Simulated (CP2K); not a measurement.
**A workflow on C2H5NS (SMILES [H]/N=C(/C)S)**

We compute a single-point energy (singlet C2H5NS, RPA@PBE/6-31G*), then the energy (singlet C2H5NS, RPA@PBE/6-31G*), then a single-point energy (singlet C2H5NS, RPA@PBE/6-31G*), then the energy (singlet C2H5NS, RPA@PBE/6-31G*), then a single-point energy (singlet C2H5NS, RPA@PBE/6-31G*), then the energy (singlet C2H5NS, RPA@PBE/6-31G*) of C2H5NS. The setting varied is the lmaxn0. 

The calculation is run with CP2K 2026.2.

4 further runs of the same task are left out: 4 set aside as unsound or not needed.

## 1. The structure to begin with

C2H5NS: 9 atoms, total charge 0, spin state singlet. As SMILES, `[H]/N=C(/C)S`. The coordinates come from a PBE0-D4/def2-TZVP relaxation. This is one conformer, not always the lowest.

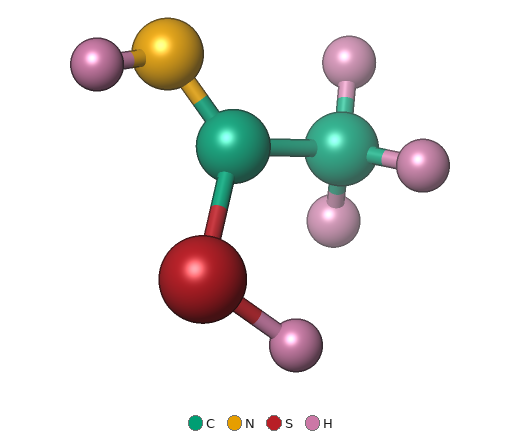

The structure, seen from a chosen angle (carbon teal, nitrogen amber, sulfur red, hydrogen pink).

## 2. A single-point energy at RPA@PBE/6-31G(d) (density fitting, spherical functions, lmaxn0 2, minimax 1, quadrature points 10) (run 1)

Input file qs.inp:

```
&global
  project qs
  run_type ENERGY
  print_level MEDIUM
&end global

&force_eval
  method Quickstep
  &dft
    basis_set_file_name ./6_31gs.basis
    potential_file_name POTENTIAL
    auto_basis RI_AUX MEDIUM
    sort_basis EXP
    charge 0
    multiplicity 1
    &qs
      method GAPW
      eps_default 1.0E-10
      lmaxn0 2
    &end qs
    &mgrid
      cutoff 280
      rel_cutoff 50
      ngrids 4
    &end mgrid
    &poisson
      periodic NONE
      poisson_solver MULTIPOLE
    &end poisson
    &scf
      scf_guess ATOMIC
      eps_scf 1.0E-06
      max_scf 80
      added_mos 10
      &diagonalization
        algorithm STANDARD
      &end diagonalization
      &mixing
        method DIRECT_P_MIXING
        alpha 0.4
      &end mixing
    &end scf
    &xc
      &xc_functional PBE
      &end xc_functional
      &wf_correlation
        &ri_rpa
          quadrature_points 10
          minimax_quadrature T
          &hf
            fraction 1
            &screening
              eps_schwarz 1.0E-09
              screen_on_initial_p F
            &end screening
            &interaction_potential
              potential_type COULOMB
            &end interaction_potential
            &memory
              max_memory 1750
            &end memory
          &end hf
        &end ri_rpa
        memory 1500
        &integrals
          eri_method OS
        &end integrals
        &low_scaling
        &end low_scaling
      &end wf_correlation
    &end xc
    &print
      &moments
        periodic F
        reference COM
        max_moment 1
      &end moments
      &mo ON
        energies T
        occupation_numbers T
        ndigits 6
        &each
          qs_scf 0
        &end each
        add_last NUMERIC
      &end mo
      &hirshfeld OFF
      &end hirshfeld
    &end print
  &end dft
  &subsys
    &cell
      abc [angstrom] 9.7 10.9 9.6
      periodic NONE
    &end cell
    &coord
      C      0.539700     0.823300    -0.338400
      C     -0.043800    -0.522700    -0.054500
      N      0.371500    -1.552400    -0.654500
      S     -1.341500    -0.591100     1.162800
      H      0.969200     1.255300     0.568800
      H     -0.231300     1.507700    -0.700900
      H      1.316700     0.718700    -1.094000
      H     -0.111800    -2.401800    -0.366400
      H     -1.380200     0.716700     1.459800
    &end coord
    &topology
      &center_coordinates
      &end center_coordinates
    &end topology
    &kind C
      basis_set 6-31Gs
      potential ALL
    &end kind
    &kind N
      basis_set 6-31Gs
      potential ALL
    &end kind
    &kind S
      basis_set 6-31Gs
      potential ALL
    &end kind
    &kind H
      basis_set 6-31Gs
      potential ALL
    &end kind
  &end subsys
&end force_eval
```

The run is started by

```sh
OMP_NUM_THREADS=2 cp2k.psmp qs.inp > qs.out
```

The program printed:

```text
CP2K| version string:                                       CP2K version 2026.2
[...]
 GLOBAL| Method name                                                        CP2K
[...]
 GLOBAL| Run type                                                         ENERGY
[...]
 DFT| Spin restricted Kohn-Sham (RKS) calculation                            RKS
 DFT| Multiplicity                                                             1
[...]
 DFT| Charge                                                                   0
[...]
 FUNCTIONAL| PBE:
 QS| Method:                                                                GAPW
[...]
 QS| Density cutoff [a.u.]:                                                140.0
[...]
 QS| Relative density cutoff [a.u.]:                                        25.0
[...]
                             - Atoms:                                          9
[...]
                             - Spherical basis functions:                     70
[...]
 Number of electrons:                                                         40
[...]
     1 P_Mix/Diag. 0.40E+00    0.8     0.51477529      -532.3980914723 -5.32E+02
[...]
    16 DIIS/Diag.  0.12E-05    0.9     0.00000055      -531.7761451702 -2.27E-12
  *** SCF run converged in    16 steps ***
[...]
  Overlap energy of the core charge distribution:               0.00000565568198
  Self energy of the core charge distribution:               -285.02093190447408
  Core Hamiltonian energy:                                   -247.72237969082656
  Hartree energy:                                              79.39780440151738
  Exchange-correlation energy:                                -10.93589863198044
[...]
  Dipole moment [Debye]
    X= -0.4127814E+00 Y=  0.1759905E+01 Z=  0.7474849E+00  Total=      1.9561153
[...]
 ENERGY| Total FORCE_EVAL ( QS ) energy [hartree]           -531.424060398857591
[...]
```

It took 27 s on 2 threads of Intel Xeon at 2.60GHz (Ice Lake), shared host; peak memory 0.85 GiB.

## 3. The distorted shape: a single-point energy at RPA@PBE/6-31G(d) (density fitting, spherical functions, lmaxn0 2, minimax 1, quadrature points 10) (run 2)

Input file mol.inp:

```
&GLOBAL
    PROJECT mol
    RUN_TYPE ENERGY
    PRINT_LEVEL MEDIUM
&END GLOBAL

&FORCE_EVAL
    METHOD Quickstep
    &DFT
        BASIS_SET_FILE_NAME ./6_31gs.basis
        POTENTIAL_FILE_NAME POTENTIAL
        AUTO_BASIS RI_AUX MEDIUM
        SORT_BASIS EXP
        &QS
            METHOD GAPW
            EPS_DEFAULT 1.0E-10
            LMAXN0 2
        &END QS
        &MGRID
            CUTOFF 280
            REL_CUTOFF 50
            NGRIDS 4
        &END MGRID
        &POISSON
            PERIODIC NONE
            POISSON_SOLVER MULTIPOLE
        &END POISSON
        &SCF
            SCF_GUESS ATOMIC
            EPS_SCF 1.0E-06
            MAX_SCF 80
            ADDED_MOS 10
            &DIAGONALIZATION
                ALGORITHM STANDARD
            &END DIAGONALIZATION
            &MIXING
                METHOD DIRECT_P_MIXING
                ALPHA 0.4
            &END MIXING
        &END SCF
        &XC
            &XC_FUNCTIONAL PBE
            &END XC_FUNCTIONAL
            &WF_CORRELATION
                &RI_RPA
                    QUADRATURE_POINTS 10
                    MINIMAX_QUADRATURE T
                    &HF
                        FRACTION 1
                        &SCREENING
                            EPS_SCHWARZ 1.0E-09
                        &END SCREENING
                        &MEMORY
                            MAX_MEMORY 1750
                        &END MEMORY
                    &END HF
                &END RI_RPA
                MEMORY 1500
                &INTEGRALS
                    ERI_METHOD OS
                &END INTEGRALS
                &LOW_SCALING
                &END LOW_SCALING
            &END WF_CORRELATION
        &END XC
        &PRINT
            &MOMENTS
                PERIODIC F
                REFERENCE COM
                MAX_MOMENT 1
            &END MOMENTS
            &MO ON
                ENERGIES T
                OCCUPATION_NUMBERS T
                NDIGITS 6
                &EACH
                    QS_SCF 0
                &END EACH
                ADD_LAST NUMERIC
            &END MO
            &HIRSHFELD OFF
            &END HIRSHFELD
        &END PRINT
    &END DFT
    &SUBSYS
        &CELL
            ABC 9.9 10.9 9.7
            PERIODIC NONE
        &END CELL
        &COORD
            C      0.384317     0.844218    -0.187297
            C     -0.199183    -0.501782     0.096603
            N      0.216117    -1.531482    -0.503397
            S     -1.496883    -0.570182     1.313903
            H      0.813817     1.276218     0.719903
            H     -0.386683     1.528618    -0.549797
            H      1.316700     0.718700    -1.094000
            H     -0.267183    -2.380882    -0.215297
            H     -1.535583     0.737618     1.610903
        &END COORD
        &TOPOLOGY
            &CENTER_COORDINATES
            &END CENTER_COORDINATES
        &END TOPOLOGY
        &KIND C
            BASIS_SET 6-31Gs
            POTENTIAL ALL
        &END KIND
        &KIND N
            BASIS_SET 6-31Gs
            POTENTIAL ALL
        &END KIND
        &KIND S
            BASIS_SET 6-31Gs
            POTENTIAL ALL
        &END KIND
        &KIND H
            BASIS_SET 6-31Gs
            POTENTIAL ALL
        &END KIND
    &END SUBSYS
&END FORCE_EVAL
```

The run is started by

```sh
OMP_NUM_THREADS=2 cp2k.psmp -i mol.inp -o mol.out
```

The program printed:

```text
CP2K| version string:                                       CP2K version 2026.2
[...]
 GLOBAL| Method name                                                        CP2K
[...]
 GLOBAL| Run type                                                         ENERGY
[...]
 DFT| Spin restricted Kohn-Sham (RKS) calculation                            RKS
 DFT| Multiplicity                                                             1
[...]
 DFT| Charge                                                                   0
[...]
 FUNCTIONAL| PBE:
 QS| Method:                                                                GAPW
[...]
 QS| Density cutoff [a.u.]:                                                140.0
[...]
 QS| Relative density cutoff [a.u.]:                                        25.0
[...]
                             - Atoms:                                          9
[...]
                             - Spherical basis functions:                     70
[...]
 Number of electrons:                                                         40
[...]
     1 P_Mix/Diag. 0.40E+00    0.9     0.51347711      -532.3288002922 -5.32E+02
[...]
    16 DIIS/Diag.  0.17E-05    1.0     0.00000082      -531.7585730010 -5.46E-12
  *** SCF run converged in    16 steps ***
[...]
  Overlap energy of the core charge distribution:               0.00000475365524
  Self energy of the core charge distribution:               -285.02093190447408
  Core Hamiltonian energy:                                   -247.89162759445324
  Hartree energy:                                              79.54189610965254
  Exchange-correlation energy:                                -10.87490450257132
[...]
  Dipole moment [Debye]
    X= -0.5053075E+00 Y=  0.1721602E+01 Z=  0.8266448E+00  Total=      1.9754972
[...]
 ENERGY| Total FORCE_EVAL ( QS ) energy [hartree]           -531.405763703943876
[...]
```

Run time: 28 s. Hardware: 2 threads of Intel Xeon at 2.60GHz (Ice Lake), shared host; peak memory 0.84 GiB.

Run 3 isn't shown in full; the table further down has it.

(Continued in part 2 of 2.)
